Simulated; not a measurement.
**Single-point calculation, with input and output: C2H5GeNO**

System: C2H5GeNO.
Method: RKS revPBE/cc-pVTZ.

The geometry comes from this level: PBE0-D4/def2-TZVP.

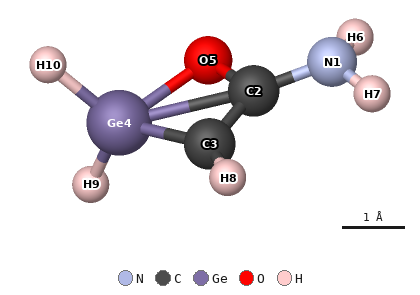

*The input geometry (ball-and-stick view, seen at a tilt; atoms are numbered from 1 in the order of the input). Sticks mark near contacts.*

Input
```yaml
crystal:
  periodic: [false, false, false]
  atoms:
    - {symbol: N, position_ang: [-1.023053, 0.283036, -1.590800]}
    - {symbol: C, position_ang: [-0.284811, 0.083989, -0.469328]}
    - {symbol: C, position_ang: [0.357020, -1.012878, 0.023741]}
    - {symbol: Ge, position_ang: [0.968162, 0.109490, 1.421006]}
    - {symbol: O, position_ang: [-0.097392, 1.180751, 0.303844]}
    - {symbol: H, position_ang: [-1.613113, 1.097946, -1.585419]}
    - {symbol: H, position_ang: [-1.397316, -0.529827, -2.046807]}
    - {symbol: H, position_ang: [0.412335, -2.017683, -0.356590]}
    - {symbol: H, position_ang: [0.363777, 0.075838, 2.836155]}
    - {symbol: H, position_ang: [2.397492, 0.678237, 1.467000]}
basis:
  gaussian: {orbitals: cc-pVTZ}
hamiltonian: {xc: {name: revPBE}}
scf: {lower_state_search: light}
smearing: {width: 0.1}
output: {forces: true}
```

Run as:
```bash
dft run in.yaml --threads 4 --pin off --events-out ev --progress --plain --max-ram 10444MiB
```

What the program printed
```
Error: YAML parse error: error: line 18 column 1: unknown field `smearing`, expected one of crystal, accuracy, basis, kpoints, hamiltonian, magnetization, projection, total_charge, correlation, batch, efield, external_charges, scf, relax, neb, saddle, md, ramp, phonons, dielectric, real_time, elastic, magnetic_configurations, gw, evaluate, workflow, output, checkpoint, execution
  --> <input>:18:1
   |
16 | hamiltonian: {xc: {name: revPBE}}
17 | scf: {lower_state_search: light}
18 | smearing: {width: 0.1}
   | ^ unknown field `smearing`, expected one of crystal, accuracy, basis, kpoints, hamiltonian, magnetization, projection, total_charge, correlation, batch, efield, external_charges, scf, relax, neb, saddle, md, ramp, phonons, dielectric, real_time, elastic, magnetic_configurations, gw, evaluate, workflow, output, checkpoint, execution
19 | output: {forces: true}
   |
```

What the run reported

- outcome: refused by the program
- hardware: 4 threads of AMD EPYC, 15 GiB of memory available, shared host

What went wrong

This input holds a deliberate fault: key. The program refused the input: “YAML parse error: error: line 18 column 1: unknown field `smearing`, expected one of crystal, accuracy, basis, kpoints, hamiltonian, magnetization, projection, total_charge, correlation, batch, efield, external_charges, scf, relax, neb, saddle, md, ramp, phonons, dielectric, real_time, elastic, …”

Timing: the run behind this (10 atoms in its input) lasted 0.05 s of wall time on 4 threads of AMD EPYC 9R45. The machine was shared with other jobs. The program was a development build.
